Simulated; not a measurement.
# Cs on Ag(100): the work function

The potential energy of an electron, averaged over planes parallel to the surface, for a clean slab of Ag(100) and one with Cs on its upper face (PBE). Zero is each slab's Fermi level.

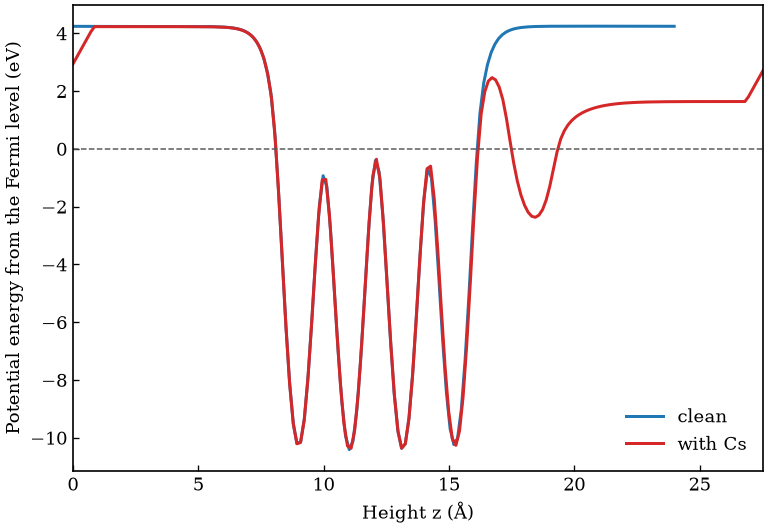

There is one Cs atom to 33.5 Å² of surface. Cs lowers the work function of the covered face from 4.24 to 1.64 eV; the bare lower face of the same slab stays at 4.23 eV. A drop means that the layer carries a dipole with its positive end outwards, of 0.48 e Å for each adsorbate. The slopes at the cell's edges are the counter-step of the dipole correction.

Values given without a source come from calculations.

What the underlying runs cost (PBE, cutoff 420 eV), all on 4 threads of AMD EPYC 9R45 (Zen 5), shared host:

| run | formula | atoms | k-mesh | wall time |
| --- | --- | --- | --- | --- |
| relaxation of atoms | Ag | 4 | 12×12×1 | 4.9 s |
| relaxation of atoms and DOS | CsAg16 | 17 | 6×6×1 | 67 s |
